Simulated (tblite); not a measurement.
## Molecular dynamics, with input and output: CH₅FGe

CH₅FGe, computed with GFN2-xTB Langevin dynamics, gas phase (tblite 0.8.0).

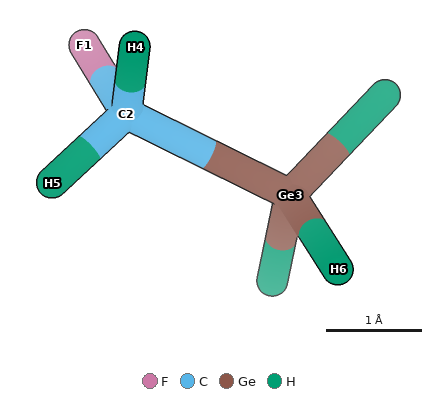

Fig. 1: The starting structure (stick view, seen at an oblique angle; atoms are numbered from 1 in the order of the input). Sticks mark near contacts.

Input:
```
{"job": {"kind": "md", "xc": "GFN2-xTB", "basis": "xTB", "temperature": 600, "steps": 2000, "every": 50}, "charge": 0, "multiplicity": 1}
F     -1.496700     0.906991     0.800131
C     -1.014748    -0.061371    -0.054961
Ge     0.964847    -0.005063    -0.011776
H     -1.419651    -1.016951     0.288979
H     -1.423990     0.158180    -1.044683
H      1.513026    -1.046609    -0.930442
H      1.440644     1.338818    -0.446206
H      1.445630    -0.264583     1.374391
```

The first line tells a small driver script what to run in tblite; the rest is the geometry in Å.

Machine: 1 CPU thread, shared host.

Launched with:
```bash
OMP_NUM_THREADS=1 python <driver script> task.json out
```

The program's output:
```
t/fs     T/K      E/eV
    0.0   468.1   -308.21010
   25.0   350.9   -307.91574
   50.0   484.4   -307.75981
   75.0   515.6   -308.01902
  100.0   416.5   -308.07823
  125.0   524.8   -307.91648
  150.0   497.6   -307.73849
  175.0   560.9   -307.76548
  200.0   833.1   -307.80550
  225.0   804.7   -307.67633
  250.0   608.7   -307.90509
  275.0   451.0   -307.78390
  300.0   344.9   -307.75312
  325.0   448.8   -307.84939
  350.0   458.9   -307.61402
  375.0   642.2   -307.83865
  400.0   662.0   -307.72177
  425.0   613.9   -307.38541
  450.0   642.6   -307.52326
  475.0   593.9   -307.76600
  500.0   586.3   -307.97454
  525.0   692.1   -307.72548
  550.0   643.2   -307.62151
  575.0   910.0   -307.79929
  600.0   405.3   -307.31463
  625.0   648.5   -307.29011
  650.0  1096.6   -307.76321
  675.0   601.0   -307.72308
  700.0   658.9   -307.62867
  725.0   621.6   -307.66160
  750.0   407.3   -307.45818
  775.0   421.4   -307.48895
  800.0   367.8   -307.63731
  825.0   486.6   -307.80777
  850.0   791.4   -307.93560
  875.0   887.1   -307.95964
  900.0   755.6   -307.73176
  925.0   733.0   -307.90741
  950.0   437.1   -307.71767
  975.0   445.2   -307.52976
 1000.0   580.3   -307.80834
```

Trajectory as extended XYZ (Å, eV, eV/Å), 25 of the 41 frames kept, from step=0 to step=40:
```
8
Properties=species:S:1:pos:R:3:forces:R:3 step=0 time_fs=0.0 energy=-308.21010 temperature=468.1
F    -1.4967    0.9070    0.8001    0.0005   0.0005  -0.0006
C    -1.0147   -0.0614   -0.0550   -0.0008  -0.0019   0.0004
Ge    0.9648   -0.0051   -0.0118   -0.0010   0.0068   0.0007
H    -1.4197   -1.0170    0.2890    0.0011   0.0014  -0.0013
H    -1.4240    0.1582   -1.0447   -0.0004   0.0001   0.0006
H     1.5130   -1.0466   -0.9304    0.0011  -0.0015  -0.0017
H     1.4406    1.3388   -0.4462   -0.0017  -0.0049   0.0011
H     1.4456   -0.2646    1.3744    0.0011  -0.0004   0.0008
8
Properties=species:S:1:pos:R:3:forces:R:3 step=2 time_fs=50.0 energy=-307.75981 temperature=484.4
F    -1.3449    0.9262    0.7345    0.0480  -0.9340  -0.5946
C    -1.0409   -0.1980   -0.1117   -1.2434   0.3157   0.2126
Ge    0.9050   -0.1020   -0.0153    0.3725  -0.6755  -0.0109
H    -1.4624   -1.0946    0.3785    0.0837   0.4290  -0.0150
H    -1.6349   -0.0279   -1.0309    0.5090  -0.0030   0.3171
H     1.7319   -1.2770   -0.5656   -0.3789   0.3138  -0.0692
H     1.2071    1.1177   -0.8862    0.2163  -0.1879   0.7465
H     0.9598   -0.3815    1.5081    0.3929   0.7419  -0.5865
8
Properties=species:S:1:pos:R:3:forces:R:3 step=3 time_fs=75.0 energy=-308.01902 temperature=515.6
F    -1.4141    0.9280    0.5722   -0.3262  -0.4736  -0.4489
C    -1.0852   -0.2401   -0.1286    0.3379   0.0387   0.8213
Ge    0.8916   -0.2054   -0.0087    0.5799   1.0843  -0.5287
H    -1.5801   -1.0914    0.3777    0.1434   0.4688  -0.2271
H    -1.4070   -0.1632   -1.1596   -0.3367   0.1669  -0.0551
H     1.5057   -1.4383   -0.5930    0.0950  -0.0813   0.2980
H     1.4087    0.9582   -0.9235   -0.3870  -0.6260   0.2964
H     1.3214    0.3474    1.3352   -0.1062  -0.5778  -0.1559
8
Properties=species:S:1:pos:R:3:forces:R:3 step=5 time_fs=125.0 energy=-307.91648 temperature=524.8
F    -1.6088    0.8322    0.4804    0.6028  -0.0475  -0.5675
C    -0.9689   -0.2385   -0.1215   -0.1413   1.0140  -2.1349
Ge    1.0035   -0.3171   -0.0293    0.2736   0.4514  -0.0058
H    -1.3667   -1.0581    0.3465   -0.8371  -2.2889   1.5018
H    -1.3454   -0.3910   -1.1969    0.4247   0.8412   1.0460
H     1.5541   -1.6722   -0.3619   -0.2699   0.0355  -0.2130
H     1.6231    0.7098   -0.9693   -0.1150  -0.2806   0.4000
H     1.4038   -0.1502    1.3996    0.0622   0.2748  -0.0266
8
Properties=species:S:1:pos:R:3:forces:R:3 step=7 time_fs=175.0 energy=-307.76548 temperature=560.9
F    -1.4026    0.7792    0.2117   -0.5517   0.4624  -0.0426
C    -0.9442   -0.4178   -0.1917   -0.1377  -2.6274  -0.3775
Ge    1.0722   -0.3326   -0.1457   -0.5251   0.1058  -1.4726
H    -1.3647   -1.2476    0.4966    0.5009   1.2461  -0.6214
H    -1.3567   -0.7313   -1.2356    0.5928   0.9550   1.3895
H     1.5829   -1.7387   -0.5489   -0.1227   0.6599  -0.2885
H     1.3152    0.9592   -1.0967    0.1674  -1.2075   0.7398
H     1.7189   -0.1913    1.1554    0.0761   0.4056   0.6733
8
Properties=species:S:1:pos:R:3:forces:R:3 step=8 time_fs=200.0 energy=-307.80550 temperature=833.1
F    -1.3477    0.6451    0.1076   -0.7293   0.9524   0.1633
C    -0.8199   -0.5627   -0.1076   -0.5330  -2.4661   2.1587
Ge    1.0900   -0.3337   -0.2033    1.5857  -0.1976   0.9544
H    -1.2048   -1.3091    0.7853    0.9038   1.6158  -1.6469
H    -1.2117   -1.0006   -0.9914   -0.6476  -0.1646  -0.9745
H     1.9157   -1.3856   -0.8791   -0.2590  -0.3294   0.1219
H     1.4783    0.8354   -1.0189   -0.1574   0.4612   0.0902
H     1.6062   -0.2453    1.2677   -0.1633   0.1283  -0.8671
8
Properties=species:S:1:pos:R:3:forces:R:3 step=10 time_fs=250.0 energy=-307.90509 temperature=608.7
F    -1.5715    0.4446   -0.0600    0.7794  -0.8985   0.1922
C    -0.6743   -0.5978    0.2011   -0.0833   0.4300  -0.8191
Ge    1.1821   -0.3731   -0.3700    1.2085  -0.7180  -0.0491
H    -0.6457   -0.8346    1.2282   -0.4456   0.1507   1.4096
H    -0.9640   -1.5084   -0.2945   -0.8660  -0.2188  -0.4250
H     1.5282   -1.4742   -1.4071   -0.2159   0.6323   0.3276
H     1.4920    0.9712   -0.8514    0.1233   0.4336  -0.2836
H     2.1652   -0.6929    0.7799   -0.5004   0.1886  -0.3526
8
Properties=species:S:1:pos:R:3:forces:R:3 step=12 time_fs=300.0 energy=-307.75312 temperature=344.9
F    -1.5192    0.1566   -0.0538   -1.1701   1.1945  -0.3231
C    -0.5698   -0.6080    0.4355    1.1782  -3.3119  -0.0363
Ge    1.1797   -0.3765   -0.4584    0.9595  -0.2718  -0.4922
H    -0.2221   -0.3788    1.4133   -0.5530   0.8166   1.3445
H    -0.9700   -1.6809    0.5301    0.4016   1.1363  -0.3913
H     1.2964   -0.8831   -1.9407   -0.0609   0.5014   0.7564
H     1.4237    1.1064   -0.1883    0.0507  -0.3026  -0.4679
H     2.3553   -1.0713    0.3334   -0.8060   0.2375  -0.3901
8
Properties=species:S:1:pos:R:3:forces:R:3 step=13 time_fs=325.0 energy=-307.84939 temperature=448.8
F    -1.4608    0.1035   -0.1181   -0.5089   0.6769   0.7284
C    -0.5009   -0.5838    0.5714    0.9089  -1.1756  -0.1561
Ge    1.1392   -0.3717   -0.5131    0.1086   1.3405   0.7645
H    -0.3150   -0.3815    1.6626   -0.8715   0.4113  -1.0548
H    -0.8111   -1.6345    0.4631    0.0070   0.0150   0.3677
H     0.9535   -0.8358   -1.8768   -0.1373   0.1434  -0.6283
H     1.7346    1.0224   -0.2367   -0.4385  -0.4344  -0.5532
H     2.1584   -1.1854    0.0737    0.9317  -0.9773   0.5317
8
Properties=species:S:1:pos:R:3:forces:R:3 step=15 time_fs=375.0 energy=-307.83865 temperature=642.2
F    -1.5756    0.1868   -0.2023    0.1927   0.4991  -0.0074
C    -0.5976   -0.6039    0.4064   -1.0162   0.3892  -0.6997
Ge    1.0799   -0.4071   -0.5940    0.1508   1.0028   1.0378
H    -0.6532   -0.3455    1.4625    0.3514  -0.1247  -0.0047
H    -1.0154   -1.5650    0.2025   -0.0832  -1.1634   0.4159
H     0.9015    0.2341   -1.9030   -0.0175   0.2776  -0.0409
H     1.9774    0.1985    0.4406    0.0735   0.6531  -0.2953
H     1.8384   -1.6035   -0.7359    0.3483  -1.5336  -0.4056
8
Properties=species:S:1:pos:R:3:forces:R:3 step=17 time_fs=425.0 energy=-307.38541 temperature=613.9
F    -1.6190    0.3024   -0.4569    1.1031  -0.5605  -0.3367
C    -0.7121   -0.7637   -0.0128   -2.6224   0.3866  -2.6295
Ge    1.0432   -0.5253   -0.7899   -0.1577   1.3674   0.4163
H    -1.0223   -0.6829    0.9624    0.2419  -0.6533   2.6241
H    -1.2151   -1.6646   -0.5186    0.7340   0.8380   0.7747
H     0.8074    0.5454   -1.7539   -0.3183  -0.1371  -1.0877
H     2.0648    0.2906   -0.0931    0.3119  -0.4940   0.7632
H     1.2988   -1.8974   -1.1180    0.7074  -0.7472  -0.5243
8
Properties=species:S:1:pos:R:3:forces:R:3 step=18 time_fs=450.0 energy=-307.52326 temperature=642.6
F    -1.5433    0.3768   -0.5036    0.2158  -0.6035  -0.5530
C    -0.8804   -0.8287   -0.1094   -1.2087   1.0402   0.4044
Ge    0.9500   -0.5588   -0.9424    0.2137  -1.8131   0.4995
H    -0.8471   -0.5606    0.9667    0.2713  -1.1021  -0.1536
H    -1.6515   -1.6496   -0.3243    1.3860   0.9120   0.2059
H     0.6679    0.0731   -2.2301    0.1155   0.8014  -0.1481
H     1.9312   -0.2914    0.1888   -0.3925   0.7603  -0.3211
H     1.7358   -1.8033   -1.4214   -0.6011   0.0047   0.0661
8
Properties=species:S:1:pos:R:3:forces:R:3 step=20 time_fs=500.0 energy=-307.97454 temperature=586.3
F    -1.5521    0.5807   -0.5875   -0.3413   0.9088   0.3667
C    -1.1252   -0.7087   -0.3734   -0.0101   0.3488  -1.1984
Ge    0.7221   -0.7100   -1.1008   -0.2599  -1.4836   1.3637
H    -1.2001   -0.9169    0.6819   -0.2059  -0.1913   0.2448
H    -1.8426   -1.2642   -1.0056    0.4047  -0.4273   0.5343
H     0.7520   -0.2514   -2.4460    0.1126   0.6602  -1.0738
H     1.7100   -0.2172   -0.1203    0.0700   0.4249  -0.0559
H     0.9916   -2.1743   -1.1152    0.2300  -0.2405  -0.1814
8
Properties=species:S:1:pos:R:3:forces:R:3 step=22 time_fs=550.0 energy=-307.62151 temperature=643.2
F    -1.6750    0.9331   -0.5876    0.2693  -0.2021   0.7348
C    -1.3483   -0.3887   -0.5672    1.1384  -1.3868  -0.8740
Ge    0.6484   -0.8859   -1.1857   -0.6455   1.0617   1.2819
H    -1.6896   -0.9956    0.3105    0.1755   1.1411  -0.3965
H    -1.8318   -0.7974   -1.4588   -0.4154  -0.1612   0.0191
H     1.3550    0.3546   -1.6154   -0.2276   0.1766  -0.5704
H     1.7113   -1.2239   -0.1248   -0.6242  -0.4971  -0.1843
H     0.3642   -1.8702   -2.2643    0.3293  -0.1324  -0.0107
8
Properties=species:S:1:pos:R:3:forces:R:3 step=23 time_fs=575.0 energy=-307.79929 temperature=910.0
F    -1.5205    1.0047   -0.5602   -0.0127  -0.6397  -0.0295
C    -1.3463   -0.3438   -0.7619    0.7409  -1.3422   0.8288
Ge    0.5615   -0.8366   -1.2340   -0.1820   1.0935  -0.1516
H    -1.4923   -0.9420    0.2090   -0.4699   1.1432  -1.0350
H    -2.0128   -0.7182   -1.5470   -0.1901   0.3409   0.3637
H     1.2839    0.5385   -1.2913    0.0314  -0.8664   0.5198
H     0.9491   -2.0888   -0.4725    0.1855   0.5514   0.0867
H     0.6844   -1.2338   -2.6442   -0.1029  -0.2807  -0.5828
8
Properties=species:S:1:pos:R:3:forces:R:3 step=25 time_fs=625.0 energy=-307.29011 temperature=648.5
F    -1.3131    0.8881   -0.3228   -0.3525   1.0308  -0.9494
C    -1.4513   -0.3051   -0.9648    0.4566  -2.3255   2.0477
Ge    0.5163   -0.8189   -1.3718   -2.0492   3.1204  -0.5569
H    -1.9008   -0.8761   -0.0892    0.1825  -0.2576  -1.2886
H    -2.0773   -0.4147   -1.8662    0.1735   0.9145   0.5665
H     1.0049    0.5754   -1.0724    0.4334  -0.3045   0.4934
H     1.4199   -1.7881   -0.9310    0.9408  -1.5163   0.6339
H     0.4802   -0.5364   -2.8038    0.2149  -0.6619  -0.9466
8
Properties=species:S:1:pos:R:3:forces:R:3 step=27 time_fs=675.0 energy=-307.72308 temperature=601.0
F    -1.4300    0.8610   -0.0867    0.1468  -0.1947  -0.8969
C    -1.2654   -0.3008   -0.8181   -1.0499  -1.4073   1.2756
Ge    0.5137   -0.7523   -1.5178    0.8048  -0.2772  -0.6746
H    -1.5189   -1.0969   -0.0850    0.6929   0.0356   0.4477
H    -2.1172   -0.5552   -1.4577    0.0964   1.1984  -0.7249
H     1.6072   -0.0116   -0.7189   -0.4749  -0.2163  -0.5546
H     0.8028   -2.2559   -1.3710   -0.2523   0.4251   0.2700
H     0.5814   -0.6945   -3.0867    0.0362   0.4364   0.8578
8
Properties=species:S:1:pos:R:3:forces:R:3 step=28 time_fs=700.0 energy=-307.62867 temperature=658.9
F    -1.3294    0.8870    0.0657   -0.0343  -1.8166  -0.8108
C    -1.3382   -0.4080   -0.5551   -0.7073   0.2854  -0.4920
Ge    0.4976   -0.7063   -1.5559   -1.7817   0.1238   0.9504
H    -1.6777   -1.1744    0.1444    1.1835   0.1236   1.0011
H    -2.2893   -0.5214   -1.1540    1.0461   1.0852  -0.5356
H     1.4902    0.0894   -0.8770    0.6134   0.5426   0.6666
H     0.9469   -2.1169   -1.4041   -0.1743  -0.0953  -0.3141
H     0.4296   -0.0667   -2.8795   -0.1454  -0.2488  -0.4656
8
Properties=species:S:1:pos:R:3:forces:R:3 step=30 time_fs=750.0 energy=-307.45818 temperature=407.3
F    -1.2081    0.6960    0.0892    0.0512   0.9028   1.2541
C    -1.1360   -0.6105   -0.2206   -1.9133  -1.6735  -1.6333
Ge    0.3458   -0.5605   -1.5160   -1.9092   1.6763  -0.1379
H    -0.8175   -1.3385    0.4779    0.9131   0.1577   1.9678
H    -2.2152   -0.9735   -0.2822    0.8901   0.5649  -1.0256
H     1.2659    0.0723   -0.6210    0.9100   0.6377   0.4147
H     0.8722   -1.7398   -1.9955    0.9478  -2.4933  -0.8347
H    -0.0528    0.2572   -2.6872    0.1103   0.2274  -0.0051
8
Properties=species:S:1:pos:R:3:forces:R:3 step=32 time_fs=800.0 energy=-307.63731 temperature=367.8
F    -1.3398    0.8541    0.1796   -0.4340  -1.3428   0.3861
C    -1.0861   -0.5147   -0.0420    2.0947   0.1374   1.1895
Ge    0.2512   -0.5191   -1.4371   -0.9319   0.4936  -1.8988
H    -0.4935   -0.9828    0.7925   -0.3666   1.0475   0.3149
H    -1.8801   -1.2184   -0.0587   -1.4223   0.3717  -0.5564
H     1.5337    0.1336   -1.1351    0.1811  -0.1235   0.2042
H     0.2062   -1.8590   -2.0323    0.5430  -0.6196   0.0142
H    -0.3918    0.2498   -2.5955    0.3360   0.0357   0.3462
8
Properties=species:S:1:pos:R:3:forces:R:3 step=33 time_fs=825.0 energy=-307.80777 temperature=486.6
F    -1.4775    0.9543    0.3246   -0.0389  -0.9536  -0.0149
C    -1.1166   -0.3700    0.1224    0.8615  -0.7444   0.2313
Ge    0.2091   -0.4521   -1.4226    0.7792  -0.5489   1.7890
H    -0.8120   -0.8733    1.0904    0.3574   1.0786  -0.7364
H    -1.9254   -1.0229   -0.1443   -1.2319   0.3632  -0.3769
H     1.4044    0.1918   -0.7769    0.1057   0.1684  -0.2277
H     0.7475   -1.9109   -1.5707   -0.6127   0.7270  -0.2801
H    -0.1679    0.3885   -2.5627   -0.2203  -0.0903  -0.3842
8
Properties=species:S:1:pos:R:3:forces:R:3 step=35 time_fs=875.0 energy=-307.95964 temperature=887.1
F    -1.5997    0.9645    0.4804   -0.3389   0.6905   0.4475
C    -1.2997   -0.2621    0.0258   -1.2333  -0.8934  -1.3961
Ge   -0.0532   -0.2235   -1.4389    1.3013  -0.8388  -0.4624
H    -0.9934   -0.9063    0.7938    0.5763  -0.5861   1.5160
H    -2.2220   -0.7737   -0.3805    0.2843   0.7135   0.3234
H     1.3018    0.3698   -1.1494   -0.1366  -0.1282   0.1572
H     0.1788   -1.7367   -1.7983   -0.1909   0.9870  -0.0245
H    -0.5957    0.6478   -2.4814   -0.2622   0.0554  -0.5609
8
Properties=species:S:1:pos:R:3:forces:R:3 step=37 time_fs=925.0 energy=-307.90741 temperature=733.0
F    -1.6875    0.9878    0.5840    0.6542  -0.9306   0.3119
C    -1.5876   -0.3078   -0.0263   -2.2157   1.8387  -0.0095
Ge   -0.3786   -0.0123   -1.5026    0.6856  -0.8183  -0.9751
H    -1.2955   -1.0856    0.6541    0.1765   0.1140   0.6044
H    -2.6814   -0.3928   -0.2585    0.8228  -0.7312  -0.2869
H     0.6248    1.0148   -1.2175    0.0958   0.4189   0.2005
H     0.4172   -1.2830   -1.6409   -0.0584   0.0081  -0.0493
H    -0.9650    0.2189   -2.8598   -0.1608   0.1005   0.2039
8
Properties=species:S:1:pos:R:3:forces:R:3 step=38 time_fs=950.0 energy=-307.71767 temperature=437.1
F    -1.7884    0.9148    0.6197    0.6559   1.8550   1.1893
C    -1.7491   -0.2528   -0.0365    1.3748  -1.5768   1.6196
Ge   -0.4992    0.0150   -1.5521   -0.4658   0.1902  -1.2989
H    -1.4057   -1.0457    0.7643   -0.5578   1.0772  -1.3534
H    -2.7850   -0.3360   -0.2123   -1.1561  -1.2005  -1.0090
H     0.1796    1.4156   -1.5041   -0.2400  -0.8784   0.1485
H     0.4240   -1.1653   -1.9110   -0.2410   0.5214   0.3247
H    -1.5148    0.0977   -2.7442    0.6299   0.0119   0.3792
8
Properties=species:S:1:pos:R:3:forces:R:3 step=40 time_fs=1000.0 energy=-307.80834 temperature=580.3
F    -1.9685    0.7153    0.8792    0.1493  -0.5646  -1.0709
C    -1.9123   -0.2797   -0.1667    0.9358   0.8536   2.4557
Ge   -0.7233    0.2006   -1.6055    1.7706   0.8493  -0.1090
H    -1.3826   -1.1074    0.3727   -1.0434   0.1308  -0.4621
H    -2.9408   -0.3786   -0.4299   -0.5480  -0.7265  -0.1221
H     0.6506    0.9133   -1.0454   -1.3750  -0.5374  -0.5333
H    -0.2712   -1.1257   -2.1187    0.0071  -0.0689  -0.2153
H    -1.3738    0.9883   -2.6996    0.1036   0.0637   0.0569
```

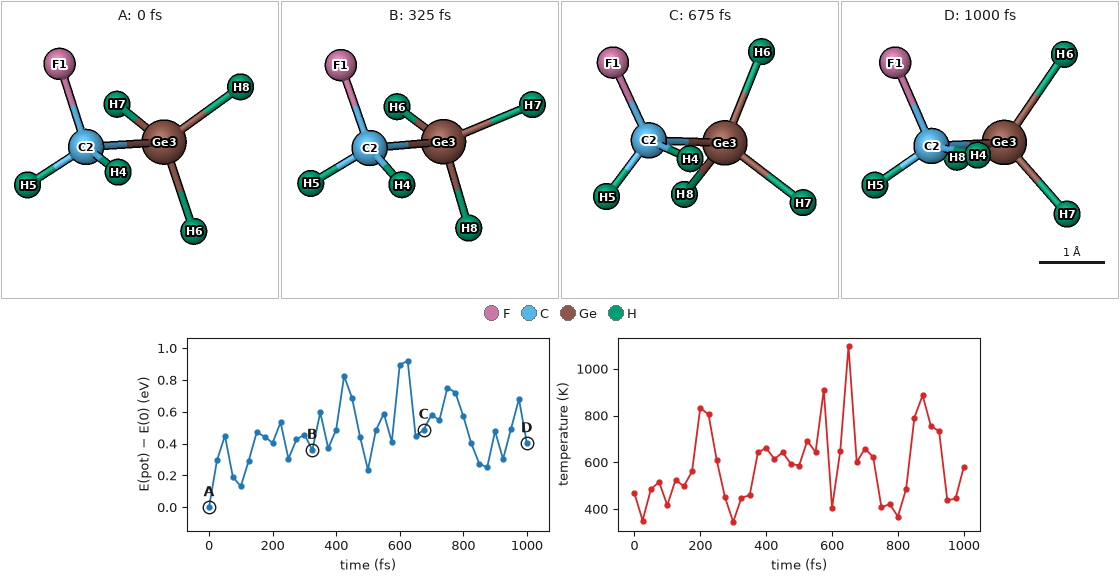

Fig. 2: Frames of the molecular dynamics (ball-and-stick, seen at a tilt) above the curves, on which the letters mark them. The trajectory kept here has 41 frames over 1000 fs. The temperature starts at 468 K, ranges from 345 to 1097 K and averages 627 K over the second half. The potential energy ends 0.402 eV above its first value. After an unweighted best fit of the last frame on the first, the root-mean-square displacement is 1.23 Å.

Results in brief:

- outcome: finished
- mean temperature over the second half: 627 K
- trajectory: 41 frames kept, 1000 fs
- wall time: 16 s
- peak memory: 0.18 GiB

Hardware: one thread of Intel Xeon at 2.5 GHz. The machine was shared with other jobs.
